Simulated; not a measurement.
# NaTaO2: a trial structure relaxed, part 2 of 3

The task: take a trial cell of NaTaO2 to zero force and stress.

DFT PBE, scalar-relativistic, plane waves, PAW. Earlier steps stand in the parts before.

### Step 4. Rough relaxation on the coarse mesh

input.yaml, as its differences from that of step 3:

```diff
@@ -26 +26,6 @@
   spin_polarized: true
+relax:
+  adjacent_minimum: "off"
+  f_tol: 0.04
+  max_steps: 70
+  cell: { stress_tol: 0.4 }
```

Started as:

```sh
> dft run input.yaml --threads 1 --pin off --max-ram 2560MiB --backend cpu --events-out ev --progress --plain --runs-dir out
```

What it wrote:

```text
Warning: RAYON_NUM_THREADS=1 ignored (pool sized by the plan → 1); use --threads N
Engine: dft, x86_64-unknown-linux-gnu
Pseudopotentials: kind: paw
Pseudopotential: Na, paw, valence charge 9, recommended cutoff 420 eV (normal), Na.paw
Pseudopotential: Ta, paw, valence charge 13, recommended cutoff 420 eV (normal), Ta.paw
Pseudopotential: O, paw, valence charge 6, recommended cutoff 420 eV (normal), O.paw
Functional definition: PBE
  parameter kappa = 0.804
  parameter beta = 0.06672455060314922
  exchange = pbe_x(kappa = kappa, mu = beta*pi^2/3)
  correlation = pbe_c(beta = beta)
Crystal: 4 atoms, lattice volume = 55.386 Å³
Basis set: ecut = 420 eV, 1111 PW (Γ), exchange–correlation on 48×48×80 points (8 copies of the dense FFT grid, shifted against one another)
Bands: 22, of which v1, the nominal top of the filled ones, is band 17 counted from 1 (16 counted from 0)
Symmetry: 24 space group operations
Space group: P6/mmm (ITA 191), of the structure as read, at distance tolerance 3.8e-5 Å
Magnetic group: BNS 191.233 (UNI 1463), of the structure as read, at distance tolerance 3.8e-5 Å
k-points: 21 of 144
Non-local potential: Na, projectors of the file, l = 0: 3, l = 1: 2, l = 2: 1
Non-local potential: Ta, projectors of the file, l = 0: 3, l = 1: 2, l = 2: 2, l = 3: 1
Non-local potential: O, projectors of the file, l = 0: 2, l = 1: 2, l = 2: 1
PAW form: soft (Blöchl's): semilocal exchange-correlation on the pseudo side does not see the compensation charge
PAW one-centre angular grid: Na, 110 points (default); XC on 64 Gauss nodes
PAW one-centre angular grid: Ta, 590 points (default); XC on 64 Gauss nodes
PAW one-centre angular grid: O, 110 points (default); XC on 64 Gauss nodes
Initial density: superposition of atomic densities (chi_scale 0.1, normalization cell, long waves kept (reshape's long-wave potential 0.54 eV rms))
Starting moments: Σ|m| = 1 μB on 1 of 4 sites
Initial wavefunctions: pseudopotential atomic-orbital guess
Functional: x = pbe(κ = 0.804, μ = 0.2195149727645171), c = pbe(β = 0.06672455060314922)
SCF iter   1: F=—  HF=-12556.747836 eV  |F-HF|=—  |Δ(HF+E_count)|=         —  Δρ=2.02e-1 (↑1.94e-1 ↓2.02e-1)  dr2=2.61e2  dr2_m=1.04e-1  M=0.808 μB ∫|m|=0.816 μB  β_m=0.30  ethr=3.10e-3  ⟨swp⟩=5.5  Hψ=4010  notcnv=0
preconditioner: auto → Kerker (q_TF=auto, 2.515 Å⁻¹)  [metal: Δε(μ)=0.022 eV  Ē_g=11.560 eV  σ=0.100 eV  W_gap=0.13  n_scr=22 (ndim 8)  ℏωp=24.4 eV  f_vac=0.000  D(μ)=4.55/eV (n_scr^D=42)]
spin=Collinear: Kerker preconditioning applied to the charge; magnetization (m = ρ↑ − ρ↓) channel mixes plain (no charge-response kernel on spin).
SCF iter   2: F=—  HF=-12543.467397 eV  |F-HF|=—  |Δ(HF+E_count)|=    1.33e1  Δρ=9.14e-2 (↑9.14e-2 ↓8.34e-2)  dr2=1.87e1  dr2_m=1.28e-1  M=0.572 μB ∫|m|=0.572 μB  β_m=0.30  ethr=3.10e-3  ⟨swp⟩=3.3  Hψ=2459  notcnv=0  defer=14
SCF iter   3: F=—  HF=-12541.796192 eV  |F-HF|=—  |Δ(HF+E_count)|=    1.67e0  Δρ=3.73e-2 (↑3.73e-2 ↓3.51e-2)  dr2=3.61e0  dr2_m=5.17e-2  M=0.673 μB ∫|m|=0.673 μB  β_m=0.30  ethr=3.10e-3  ⟨swp⟩=2.0  Hψ=1843  notcnv=0  defer=7
SCF iter   4: F=—  HF=-12541.234583 eV  |F-HF|=—  |Δ(HF+E_count)|=   5.62e-1  Δρ=1.86e-2 (↑1.86e-2 ↓1.59e-2)  dr2=9.67e-1  dr2_m=2.67e-2  M=0.664 μB ∫|m|=0.664 μB  β_m=0.30  ethr=3.10e-3  ⟨swp⟩=2.2  Hψ=1460  notcnv=0  defer=9
SCF iter   5: F=—  HF=-12541.066057 eV  |F-HF|=—  |Δ(HF+E_count)|=   1.69e-1  Δρ=1.02e-2 (↑1.02e-2 ↓1.00e-2)  dr2=8.18e-2  dr2_m=1.31e-2  M=0.640 μB ∫|m|=0.640 μB  β_m=1.00  ethr=2.84e-3  ⟨swp⟩=3.0  Hψ=1650  notcnv=0  defer=14
SCF iter   6: F=—  HF=-12541.066670 eV  |F-HF|=—  |Δ(HF+E_count)|=   6.12e-4  Δρ=3.86e-3 (↑3.51e-3 ↓3.86e-3)  dr2=4.46e-2  dr2_m=5.61e-4  M=0.585 μB ∫|m|=0.595 μB  β_m=0.30  ethr=2.41e-4  ⟨swp⟩=2.2  Hψ=1966  notcnv=0  defer=4
SCF iter   7: F=—  HF=-12541.060328 eV  |F-HF|=—  |Δ(HF+E_count)|=   6.34e-3  Δρ=2.14e-3 (↑2.14e-3 ↓1.78e-3)  dr2=6.72e-3  dr2_m=5.04e-4  M=0.606 μB ∫|m|=0.616 μB  β_m=1.00  ethr=1.31e-4  ⟨swp⟩=2.3  Hψ=1248  notcnv=0  defer=4
SCF iter   8: F=—  HF=-12541.061732 eV  |F-HF|=—  |Δ(HF+E_count)|=   1.40e-3  Δρ=1.85e-3 (↑1.85e-3 ↓1.56e-3)  dr2=2.64e-3  dr2_m=9.11e-4  M=0.630 μB ∫|m|=0.653 μB  β_m=1.00  ethr=1.98e-5  ⟨swp⟩=2.5  Hψ=1479  notcnv=0  defer=4
SCF iter   9: F=—  HF=-12541.066063 eV  |F-HF|=—  |Δ(HF+E_count)|=   4.33e-3  Δρ=4.02e-3 (↑4.02e-3 ↓1.20e-3)  dr2=1.26e-2  dr2_m=2.41e-3  M=0.691 μB ∫|m|=0.744 μB  β_m=1.00  ethr=7.77e-6  ⟨swp⟩=2.0  Hψ=1583  notcnv=0  defer=4
SCF iter  10: F=—  HF=-12541.072422 eV  |F-HF|=—  |Δ(HF+E_count)|=   6.36e-3  Δρ=4.54e-3 (↑4.54e-3 ↓1.46e-3)  dr2=8.35e-3  dr2_m=4.08e-3  M=0.776 μB ∫|m|=0.869 μB  β_m=1.00  ethr=7.77e-6  ⟨swp⟩=2.0  Hψ=1587  notcnv=0  defer=4
SCF iter  11: F=—  HF=-12541.082874 eV  |F-HF|=—  |Δ(HF+E_count)|=   1.05e-2  Δρ=6.20e-3 (↑6.20e-3 ↓1.67e-3)  dr2=2.08e-2  dr2_m=6.02e-3  M=0.885 μB ∫|m|=1.026 μB  β_m=1.00  ethr=7.77e-6  ⟨swp⟩=2.0  Hψ=1647  notcnv=0  defer=4
SCF iter  12: F=—  HF=-12541.102552 eV  |F-HF|=—  |Δ(HF+E_count)|=   1.97e-2  Δρ=1.12e-2 (↑1.12e-2 ↓3.52e-3)  dr2=1.02e-1  dr2_m=1.18e-2  M=1.037 μB ∫|m|=1.221 μB  β_m=1.00  ethr=7.77e-6  ⟨swp⟩=2.0  Hψ=1729  notcnv=0  defer=4
SCF iter  13: F=—  HF=-12541.114515 eV  |F-HF|=—  |Δ(HF+E_count)|=   1.20e-2  Δρ=1.15e-2 (↑1.15e-2 ↓4.39e-3)  dr2=1.18e-1  dr2_m=1.09e-2  M=1.172 μB ∫|m|=1.401 μB  β_m=1.00  ethr=7.77e-6  ⟨swp⟩=2.0  Hψ=1733  notcnv=0  defer=4
SCF iter  14: F=—  HF=-12541.122997 eV  |F-HF|=—  |Δ(HF+E_count)|=   8.48e-3  Δρ=1.14e-2 (↑1.14e-2 ↓5.17e-3)  dr2=1.24e-1  dr2_m=9.52e-3  M=1.297 μB ∫|m|=1.565 μB  β_m=1.00  ethr=7.77e-6  ⟨swp⟩=2.0  Hψ=1655  notcnv=0  defer=4
SCF iter  15: F=—  HF=-12541.132121 eV  |F-HF|=—  |Δ(HF+E_count)|=   9.12e-3  Δρ=1.19e-2 (↑1.19e-2 ↓5.97e-3)  dr2=1.40e-1  dr2_m=9.32e-3  M=1.416 μB ∫|m|=1.717 μB  β_m=1.00  ethr=7.77e-6  ⟨swp⟩=2.0  Hψ=1376  notcnv=0  defer=4
SCF iter  16: F=—  HF=-12541.144296 eV  |F-HF|=—  |Δ(HF+E_count)|=   1.22e-2  Δρ=1.32e-2 (↑1.32e-2 ↓6.96e-3)  dr2=1.78e-1  dr2_m=1.02e-2  M=1.529 μB ∫|m|=1.860 μB  β_m=1.00  ethr=7.77e-6  ⟨swp⟩=2.1  Hψ=1349  notcnv=0  defer=4
SCF iter  17: F=—  HF=-12541.152054 eV  |F-HF|=—  |Δ(HF+E_count)|=   7.76e-3  Δρ=1.33e-2 (↑1.33e-2 ↓7.27e-3)  dr2=1.84e-1  dr2_m=1.01e-2  M=1.633 μB ∫|m|=1.992 μB  β_m=1.00  ethr=7.77e-6  ⟨swp⟩=2.0  Hψ=1117  notcnv=0  defer=4
SCF iter  18: F=—  HF=-12541.146716 eV  |F-HF|=—  |Δ(HF+E_count)|=   5.34e-3  Δρ=1.09e-2 (↑1.09e-2 ↓6.16e-3)  dr2=1.13e-1  dr2_m=7.50e-3  M=1.732 μB ∫|m|=2.121 μB  β_m=1.00  ethr=7.77e-6  ⟨swp⟩=2.1  Hψ=1626  notcnv=0  defer=5
SCF iter  19: F=—  HF=-12541.143418 eV  |F-HF|=—  |Δ(HF+E_count)|=   3.30e-3  Δρ=8.05e-3 (↑8.05e-3 ↓4.94e-3)  dr2=5.84e-2  dr2_m=4.78e-3  M=1.822 μB ∫|m|=2.246 μB  β_m=1.00  ethr=7.77e-6  ⟨swp⟩=2.0  Hψ=1615  notcnv=0  defer=5
SCF iter  20: F=—  HF=-12541.143222 eV  |F-HF|=—  |Δ(HF+E_count)|=   1.95e-4  Δρ=5.27e-3 (↑5.27e-3 ↓3.74e-3)  dr2=2.47e-2  dr2_m=2.47e-3  M=1.888 μB ∫|m|=2.352 μB  β_m=0.30  ethr=7.77e-6  ⟨swp⟩=2.0  Hψ=1620  notcnv=0  defer=5
Mixer restart at iter 20: flushing history
spin-set hold released at iteration 20 (site moments' squared step at or under half its running peak, from the soft ceiling on): the magnetisation degrees of freedom join the quasi-Newton model from the next iteration; the mixer history was flushed
SCF iter  21: F=—  HF=-12541.143278 eV  |F-HF|=—  |Δ(HF+E_count)|=   5.56e-5  Δρ=3.95e-3 (↑3.95e-3 ↓2.98e-3)  dr2=1.36e-2  dr2_m=1.86e-3  M=1.901 μB ∫|m|=2.382 μB  β_m=0.65  ethr=7.77e-6  ⟨swp⟩=1.7  Hψ=1206  notcnv=0  defer=7
SCF iter  22: F=—  HF=-12541.147848 eV  |F-HF|=—  |Δ(HF+E_count)|=   4.57e-3  Δρ=1.89e-3 (↑1.34e-3 ↓1.89e-3)  dr2=2.11e-3  dr2_m=1.10e-3  M=1.972 μB ∫|m|=2.516 μB  β_m=0.82  ethr=7.77e-6  ⟨swp⟩=2.0  Hψ=1614  notcnv=0  defer=7
SCF iter  23: F=—  HF=-12541.150428 eV  |F-HF|=—  |Δ(HF+E_count)|=   2.58e-3  Δρ=2.22e-3 (↑2.22e-3 ↓1.12e-3)  dr2=5.83e-3  dr2_m=8.67e-4  M=2.023 μB ∫|m|=2.580 μB  β_m=0.90  ethr=6.21e-6  ⟨swp⟩=2.0  Hψ=1312  notcnv=0  defer=10
SCF iter  24: F=—  HF=-12541.153266 eV  |F-HF|=—  |Δ(HF+E_count)|=   2.84e-3  Δρ=8.05e-4 (↑7.07e-4 ↓8.05e-4)  dr2=8.75e-5  dr2_m=2.54e-4  M=2.106 μB ∫|m|=2.694 μB  β_m=0.95  ethr=6.21e-6  ⟨swp⟩=2.0  Hψ=1356  notcnv=0  defer=10
SCF iter  25: F=—  HF=-12541.153947 eV  |F-HF|=—  |Δ(HF+E_count)|=   6.81e-4  Δρ=1.79e-4 (↑1.70e-4 ↓1.79e-4)  dr2=4.77e-5  dr2_m=5.59e-6  M=2.151 μB ∫|m|=2.758 μB  β_m=0.93  ethr=2.57e-7  ⟨swp⟩=2.1  Hψ=1695  notcnv=0  defer=12
SCF iter  26: F=—  HF=-12541.154062 eV  |F-HF|=—  |Δ(HF+E_count)|=   1.15e-4  Δρ=1.01e-4 (↑1.01e-4 ↓7.95e-5)  dr2=1.05e-5  dr2_m=2.80e-6  M=2.144 μB ∫|m|=2.748 μB  β_m=0.94  ethr=1.40e-7  ⟨swp⟩=2.0  Hψ=1616  notcnv=0  defer=12
SCF iter  27: F=—  HF=-12541.154067 eV  |F-HF|=—  |Δ(HF+E_count)|=   5.13e-6  Δρ=3.48e-5 (↑3.48e-5 ↓2.24e-5)  dr2=1.98e-6  dr2_m=2.13e-7  M=2.146 μB ∫|m|=2.751 μB  β_m=0.97  ethr=3.08e-8  ⟨swp⟩=2.0  Hψ=1513  notcnv=0  defer=12
SCF iter  28: F=—  HF=-12541.154067 eV  |F-HF|=—  |Δ(HF+E_count)|=   1.99e-7  Δρ=1.68e-5 (↑1.33e-5 ↓1.68e-5)  dr2=2.12e-7  dr2_m=9.76e-8  M=2.147 μB ∫|m|=2.753 μB  β_m=0.97  ethr=5.81e-9  ⟨swp⟩=2.7  Hψ=1545  notcnv=0  defer=12
iter 29 did not close the SCF: its close was put off for a magnetic moment that had not settled (scf_convergence_deferred on its scf_iter line)
SCF iter  29: F=-12541.154067 eV  HF=-12541.154067 eV  |F-HF|=4.29e-8  |Δ(HF+E_count)|=   2.35e-7  Δρ=6.15e-6 (↑6.15e-6 ↓4.28e-6)  dr2=5.68e-8  dr2_m=9.04e-9  M=2.146 μB ∫|m|=2.752 μB  β_m=0.93  ethr=2.94e-10  ⟨swp⟩=5.9  Hψ=3322  notcnv=0
iter 30 did not close the SCF: its close was put off until two iterations running show no level that it waits for move by more than its bar (scf_convergence_deferred on its scf_iter line)
SCF iter  30: F=-12541.154067 eV  HF=-12541.154067 eV  |F-HF|=3.90e-9  |Δ(HF+E_count)|=   1.47e-8  Δρ=1.04e-6 (↑8.68e-7 ↓1.04e-6)  dr2=4.71e-9  dr2_m=5.93e-11  M=2.146 μB ∫|m|=2.752 μB  β_m=0.97  ethr=1.67e-10  ⟨swp⟩=2.0  Hψ=2698  notcnv=0
SCF iter  31: F=-12541.154067 eV  HF=-12541.154067 eV  |F-HF|=1.27e-11  |Δ(HF+E_count)|=  1.78e-10  Δρ=1.01e-7 (↑1.01e-7 ↓8.89e-8)  dr2=2.30e-11  dr2_m=1.92e-12  M=2.146 μB ∫|m|=2.752 μB  ethr=1.39e-11  ⟨swp⟩=1.2  Hψ=2026  notcnv=0
SCF 1 converged in 31 iterations: F = -12541.154067 eV  dr2 = 2.30e-11
relax step   1: F+E_penalty+E_count = -12541.15406720 eV  Δ(F+E_penalty+E_count) = +0.000e0 eV  max|allowed force component| = 4.163e-17 eV/Å  Δτ_max = 0.0000 Å  P = +26.218 GPa  Ω = 55.386 Å³  (31 SCF iters, dr2 threshold 1.00e-7 eV, accepted)
[... from here on, the SCF cycles and remarks between the steps are left out ...]
relax step   2: F+E_penalty+E_count = -12541.76873426 eV  Δ(F+E_penalty+E_count) = -6.147e-1 eV  max|allowed force component| = 6.476e-17 eV/Å  Δτ_max = 0.0000 Å  P = +13.354 GPa  Ω = 61.347 Å³  energy of the carried Pulay correction = -1.560e-2 eV  (10 SCF iters, dr2 threshold 4.00e-7 eV, accepted)
relax step   3: F+E_penalty+E_count = -12542.07299021 eV  Δ(F+E_penalty+E_count) = -3.043e-1 eV  max|allowed force component| = 4.106e-17 eV/Å  Δτ_max = 0.0000 Å  P = +2.617 GPa  Ω = 67.975 Å³  energy of the carried Pulay correction = -3.038e-2 eV  (12 SCF iters, dr2 threshold 4.00e-7 eV, accepted)
relax step   4: F+E_penalty+E_count = -12542.09259830 eV  Δ(F+E_penalty+E_count) = -1.961e-2 eV  max|allowed force component| = 7.401e-17 eV/Å  Δτ_max = 0.0000 Å  P = +0.403 GPa  Ω = 69.324 Å³  energy of the carried Pulay correction = -3.269e-2 eV  (9 SCF iters, dr2 threshold 4.00e-7 eV, accepted)
relax step   5: F+E_penalty+E_count = -12542.09616207 eV  Δ(F+E_penalty+E_count) = -3.564e-3 eV  max|allowed force component| = 1.018e-16 eV/Å  Δτ_max = 0.0000 Å  P = +0.246 GPa  Ω = 68.860 Å³  energy of the carried Pulay correction = -3.104e-2 eV  (9 SCF iters, dr2 threshold 4.00e-7 eV, accepted)
relax step   6: F+E_penalty+E_count = -12542.19769223 eV  Δ(F+E_penalty+E_count) = -1.015e-1 eV  max|allowed force component| = 1.064e-16 eV/Å  Δτ_max = 0.0000 Å  P = +2.222 GPa  Ω = 68.860 Å³  stress off target by 2.34e0 GPa  SCF on the basis re-selected at this cell (its energy is not comparable with the rows above)  (8 SCF iters)
relax step   7: F+E_penalty+E_count = -12542.22000057 eV  Δ(F+E_penalty+E_count) = -2.231e-2 eV  max|allowed force component| = 3.585e-17 eV/Å  Δτ_max = 0.0000 Å  P = +0.508 GPa  Ω = 72.250 Å³  energy of the carried Pulay correction = -9.633e-3 eV  (9 SCF iters, dr2 threshold 4.00e-7 eV, accepted)
relax step   8: F+E_penalty+E_count = -12542.21868629 eV  Δ(F+E_penalty+E_count) = +1.314e-3 eV  max|allowed force component| = 2.544e-17 eV/Å  Δτ_max = 0.0000 Å  P = +0.013 GPa  Ω = 74.152 Å³  energy of the carried Pulay correction = -1.691e-2 eV  (8 SCF iters, dr2 threshold 4.00e-7 eV, accepted)
relax step   9: F+E_penalty+E_count = -12542.24223135 eV  Δ(F+E_penalty+E_count) = -2.355e-2 eV  max|allowed force component| = 2.082e-17 eV/Å  Δτ_max = 0.0000 Å  P = +0.181 GPa  Ω = 74.152 Å³  stress off target by 6.93e-1 GPa  SCF on the basis re-selected at this cell (its energy is not comparable with the rows above)  (8 SCF iters)
relax step  10: F+E_penalty+E_count = -12542.24301682 eV  Δ(F+E_penalty+E_count) = -7.855e-4 eV  max|allowed force component| = 1.966e-17 eV/Å  Δτ_max = 0.0000 Å  P = +0.056 GPa  Ω = 75.573 Å³  energy of the carried Pulay correction = -3.655e-3 eV  (7 SCF iters, dr2 threshold 4.00e-7 eV, accepted)
relax step  11: F+E_penalty+E_count = -12542.24734259 eV  Δ(F+E_penalty+E_count) = -4.326e-3 eV  max|allowed force component| = 2.429e-17 eV/Å  Δτ_max = 0.0000 Å  P = +0.092 GPa  Ω = 75.573 Å³  stress off target by 3.46e-1 GPa  SCF on the basis re-selected at this cell (its energy is not comparable with the rows above)  (9 SCF iters)
basis re-selected at this cell: Δ(F+E_penalty+E_count) = -4.326e-3 eV, ΔP = +0.036 GPa vs the last step (what re-selecting the basis moved, of the pressure what is left beyond the Pulay correction that the steps carried, after the strain that the cell walked since its last selection, with what the two solves' SCF thresholds leave and, on support functions, any second-order correction that the steps lacked; it is no measure of the basis error at this ecutwfc). This SCF's stress stands 3.46e-1 GPa from its target on what of the cell is left free (relax.cell.stress_tol is 4.00e-1 GPa) and its largest allowed force component is 2.43e-17 eV/Å (relax.f_tol is 4.00e-2 eV/Å): within both. The SCF that opened basis_selection 3 on the relax_step rows held site moments apart from the step before it or from the last such SCF, and the relaxation stands in the state that it held: that need not be the state that the run set out in. Its row bears moments_apart
SCF converged after 9 iterations
Magnetization: 2.0673 μB (18.0336 up, 15.9664 down)
Absolute magnetization: 3.4287 μB (∫|ρ↑−ρ↓|, with the PAW one-centre terms)
Spin contamination: 0.6928 ħ² per cell (⟨S²⟩ above its minimum at these occupations)
Per-site moments (μB) at R_I (Å): [(-0.003550467595145021, 0.858496163765321), (1.9883484395103617, 1.385102797958448), (-0.311909113101985, 0.858496163765321), (-0.31190911310198505, 0.858496163765321)]
Free energy (F): -12542.247343 eV
Harris-Foulkes:  -12542.247343 eV  (|F-HF|=3.91e-10)
Internal energy: -12542.230816 eV  (E = F + TS)
E sigma→0 (E₀):  -12542.239079 eV
Entropy (-TS):   -0.016527 eV (-4.132 meV/atom)
Fermi energy:    5.223533 eV
--- Per-component energies (eV) ---
  E_band       = -491.774360
  E_kinetic    = 821.044626
  E_local      = -3396.256655  (includes V_loc(G=0)·N_el)
  E_nonlocal   = 227.130546
  E_hartree    = 1253.025498
  E_xc         = -397.643248
  E_vxc        = -432.550722  (∫ρ·V_xc dr)
  E_paw        = -8971.156566  (= ΣΔE_a)
  E_vpaw       = -217.198236  (= ΣTr[D̂ρ^β])
  E_aug_tail   = 0.004814  (compensation charges beyond the density's cutoff)
  E_ewald      = -2078.379831
  E_smearing   = -0.016527  (= −TS)
  E_closure    = -0.000000  (closes the sum)
  Σ components = -12542.247343   (vs F -12542.247343, Δ=0.00e0)
--- Forces (eV/Å), atoms counted from 1 ---
  atom   1  Na     0.00000000     0.00000000     0.00000000
  atom   2  Ta    -0.00000000     0.00000000     0.00000000
  atom   3  O      0.00000000     0.00000000    -0.00000000
  atom   4  O     -0.00000000    -0.00000000     0.00000000
  max |Σ_I F_I| component: 1.73e-18 eV/Å
--- Stress (GPa, compression-positive) ---
       -0.034997       0.000000      -0.000000
        0.000000      -0.034997       0.000000
       -0.000000       0.000000       0.345567
  P = ⅓ Tr σ = 0.0919 GPa (0.919 kbar)
--- Band table (eV; the first three rows and the last of 42) ---
  k-point 0 ↑: bands = ["-64.0173", "-43.9830", "-30.6610", "-30.4345", "-30.4345", "-15.9890", "-15.9319", "-15.9319", "-13.1304", "-9.1011", "0.5523", "1.5477", "1.5477", "1.8477", "4.3246", "5.0922", "5.0922", "5.4412", "5.8385", "5.8385", "6.2055", "6.2055"]
  k-point 1 ↑: bands = ["-64.0172", "-43.9830", "-30.6609", "-30.4345", "-30.4345", "-15.9894", "-15.9319", "-15.9319", "-13.1299", "-9.1010", "0.3609", "1.5489", "1.5489", "2.1404", "4.5412", "5.0900", "5.0900", "5.4413", "5.8070", "5.8070", "6.2430", "6.2430"]
  k-point 2 ↑: bands = ["-64.0172", "-43.9830", "-30.6609", "-30.4345", "-30.4345", "-15.9899", "-15.9319", "-15.9319", "-13.1294", "-9.1010", "0.2179", "1.5493", "1.5493", "2.3765", "4.9421", "5.0878", "5.0878", "5.4401", "5.7804", "5.7804", "6.2759", "6.2759"]
  k-point 20 ↓: bands = ["-63.2258", "-43.9794", "-29.5102", "-29.5102", "-29.3578", "-16.2479", "-16.2479", "-15.9686", "-11.5761", "-11.5761", "-0.0896", "3.2506", "3.2506", "3.5358", "3.5358", "5.7202", "5.7202", "6.3878", "6.3878", "6.4798", "7.1107", "8.6460"]
--- Relaxed structure (8 steps of the walk, 8 accepted, 3 SCFs on fresh bases) ---
  F+E_penalty+E_count = -12542.24734259 eV   max|allowed force component| = 2.429e-17 eV/Å   (the final SCF, on the basis selected at the relaxed cell)
  cell:  # Å, volume = 75.5734 Å³
    - [3.604749027259413, -9.285369831229339e-33, -2.0136946621943144e-32]
    - [-1.8023745136297065, 3.1218042318738957, 9.680937592543706e-33]
    - [-3.505413649819425e-32, -7.811506740544679e-34, 6.715649929495505]
  atoms:
    - { symbol: Na, position: [-1.1284017981502187e-34, -5.126486138469541e-35, -6.449339424559122e-35] }
    - { symbol: Ta, position: [1.9083316833496489e-34, -9.86935766793796e-35, 0.5] }
    - { symbol: O, position: [0.3333333333333333, 0.6666666666666666, 2.3948819198628998e-35] }
    - { symbol: O, position: [0.6666666666666665, 0.3333333333333333, 1.21839178381557e-35] }
--- Löwdin populations: 4 sites ---
  site symbol       q [e]    m [muB]
     0     Na      8.2804     0.0278
     1     Ta     12.6000     2.6425
     2      O      6.4732    -0.3425
     3      O      6.4732    -0.3425
  spilling = 0.005098 (of n_electrons = 34.000000)
```

It took 48 s on 1 thread of AMD EPYC 7R43 (Zen 3), shared host; peak memory 0.41 GiB.

The steps of the relaxation:

| step | energy from step 1 (eV/cell) | largest force component (eV/Å) | pressure (GPa) | volume (Å³) |
| --- | --- | --- | --- | --- |
| 1 | 0.0000 | 0.0000 | 26.22 | 55.39 |
| 2 | -0.6147 | 0.0000 | 13.35 | 61.35 |
| 3 | -0.9189 | 0.0000 | 2.62 | 67.97 |
| 4 | -0.9385 | 0.0000 | 0.40 | 69.32 |
| 5 | -0.9421 | 0.0000 | 0.25 | 68.86 |
| 6 | -1.0436 | 0.0000 | 2.22 | 68.86 |
| 7 | -1.0659 | 0.0000 | 0.51 | 72.25 |
| 8 | -1.0646 | 0.0000 | 0.01 | 74.15 |
| 9 | -1.0882 | 0.0000 | 0.18 | 74.15 |
| 10 | -1.0890 | 0.0000 | 0.06 | 75.57 |
| 11 | -1.0933 | 0.0000 | 0.09 | 75.57 |

Step 1 is the start. Steps 6, 9, 11 each repeat the geometry before them on a plane-wave basis chosen anew, so the energy can jump there without any move. The walk judges its steps with a correction for the finite basis (Pulay term) that this column leaves out, so accepted steps can climb here and lower ones be refused.

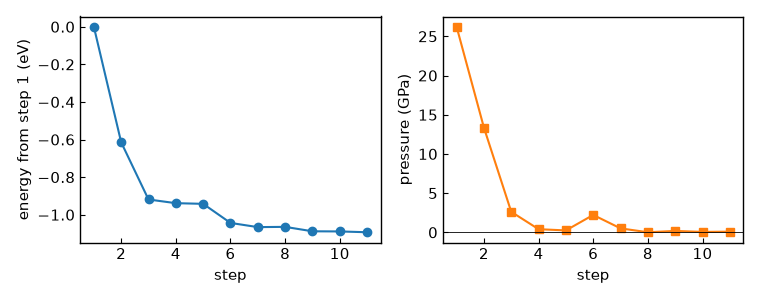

Energy and pressure along the relaxation.

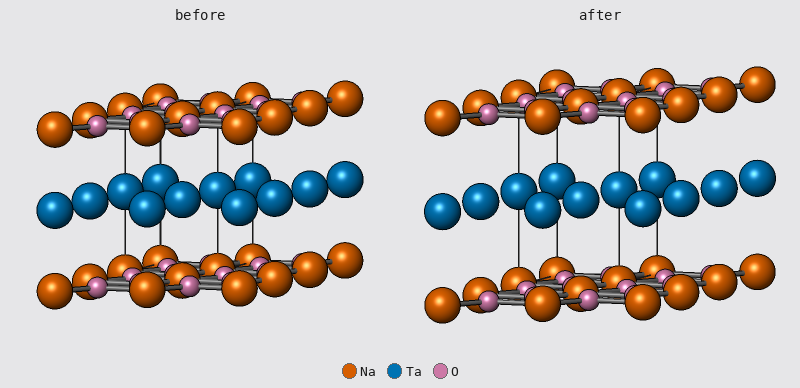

The structure before (left) and after (right) the relaxation, drawn at the same scale.

|  | before | after | change |
| --- | --- | --- | --- |
| a (Å) | 3.321 | 3.605 | +8.5 % |
| b (Å) | 3.321 | 3.605 | +8.5 % |
| c (Å) | 5.798 | 6.716 | +15.8 % |
| volume (Å³/atom) | 13.85 | 18.89 | +36.4 % |
| shortest distance (Å) | 1.918 | 2.081 | +8.5 % |
| space group (0.01 Å) | P6/mmm | P6/mmm | same |

The run keeps the 24 symmetry operations of the start, so it could not have lowered the symmetry.

By site:

```csv
atom,moment in the atom's sphere (μB),Löwdin electrons
Na1,0.00,8.28
Ta2,1.99,12.60
O3,-0.31,6.47
O4,-0.31,6.47
```

The Löwdin counts miss 0.17 of the 34 electrons, which the atomic orbitals do not span, so they are no charges.

(Part 2 of 3 ends here.)
